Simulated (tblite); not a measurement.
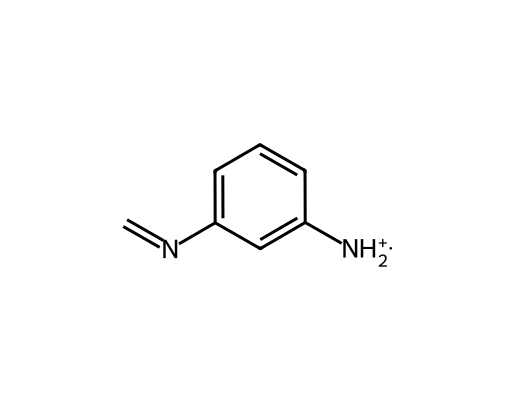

Simulated data, not a measurement (program: tblite).

Skeletal drawing of a molecule. The species has charge +1 and is a spin doublet.

Question: Give its SMILES.

Answer: C=Nc1cccc([NH2+])c1

Question: Give the formula, hydrogens included.

Answer: C7H8N2, charge +1.

Question: An optimisation with GFN2-xTB gave a structure of which point group?

Answer: C1. Other conformers may differ.

The GFN2-xTB harmonic vibrations run behind this (17 atoms in its input) took 2.1 s on one thread of AMD EPYC, with a peak memory of 0.18 GiB. The host was shared with other jobs, which can slow a run.
